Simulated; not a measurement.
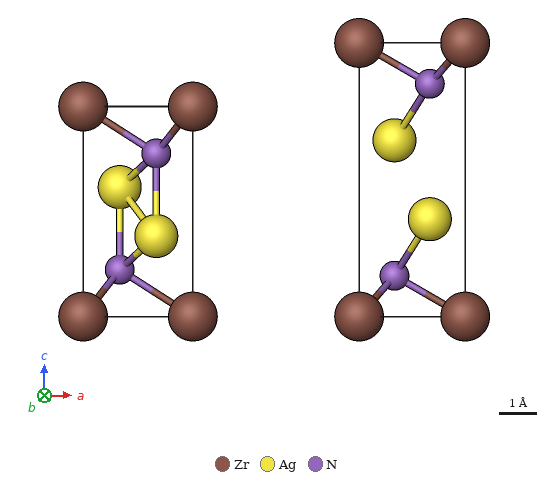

Two geometries of crystalline ZrAg₂N₂ (a generated structure, set up in P-3m1) (coarse preliminary run), drawn at one scale. One is the start of a relaxation, the other its converged end. A ball-and-stick model of the cell of the calculation, seen along the b axis.

Theory: DFT PBE, scalar-relativistic, plane waves, PAW. Settings: plane-wave cutoff 420 eV; k-point mesh 6 × 6 × 4; occupations gaussian; smearing width 0.1 eV; no spin polarisation; cell and atoms relaxed; force threshold 0.05 eV/Å; at most 80 steps.

### Which geometry has the lower energy?

The right one is the relaxed one. The largest moves relative to the cell, 0.55 Å, are those of N atoms. Largest moves by element: N 0.55 Å, Ag 0.21 Å. Zr stays in place. The drawn cell changes as follows: a = b 3.434 → 3.319 Å (−3.4 %), c 5.692 → 7.415 Å (+30.3 %); the volume changes by +21.7 %. Near-neighbour distances that change, for instance: Ag–N 2.239 → 3.670 Å, Ag–Ag 2.385 → 2.872 Å, Ag–Zr 2.949 → 3.261 Å, Ag–N 2.183 → 2.452 Å. Bonds break: Ag–N (2.24 → 3.67 Å). Bond angles that change, for instance: N–Ag–N 103.7° → 85.2°, Ag–N–Ag 103.7° → 85.2°, Zr–N–Ag 81.0° → 88.5°. The space group stays P-3m1 (No. 164). After 10 accepted moves (12 points after the start) the energy has fallen by 785 meV per atom. Largest force component: 4.6 eV/Å at the start, 0.014 eV/Å at the end. Pressure: 42.29 GPa at the start and 0.14 GPa at the end. At 2 points the geometry stayed and the basis and grid were re-selected for the new cell (energy shift of 37.6 meV per atom at most each time).

Time and hardware: the PBE cell relaxation behind this (5 atoms in its input) needed 23 s of wall time on one thread (processor not recorded). The program was a development build.
